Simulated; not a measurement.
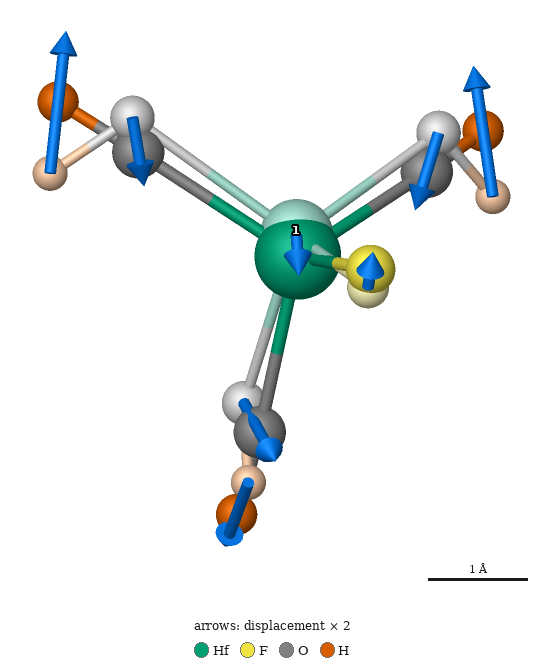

This is a relaxation of HfH₃O₃F. The starting structure is drawn faded, the final one solid; blue arrows show the displacements, 2 times their true length. The two geometries are superimposed by the best rigid fit.

Style: ball-and-stick. Shown at a tilt.

The run prepares the start of a later molecular dynamics calculation, from a guessed geometry.

Level of theory: RKS PBE-D4/def2-SVP. Set-up: no spin polarisation; force threshold 0.02 eV/Å; at most 40 steps.

> What happened in the run?

The energy falls by 76.2 kJ/mol in 9 geometry steps. Largest force component: 2.1 eV/Å at the start, 0.0016 eV/Å at the end. The forces were under the threshold at step 7 (counted from 0), but the run went on from there. The atom that moves furthest after the best rigid fit is an H atom (0.73 Å). By element the largest moves are H 0.73 Å, O 0.62 Å, Hf 0.23 Å, F 0.22 Å. Near-neighbour distances that change, for instance: Hf–O 2.070 → 1.935 Å, H–O 1.010 → 0.964 Å, F–Hf 1.980 → 1.938 Å. Among the angles between lasting bonds that change: Hf–O–H 109.5° → 172.8°. Cost: 24 s on 2 threads of Arm Neoverse V1, with other jobs on the host, peak memory 0.14 GiB.
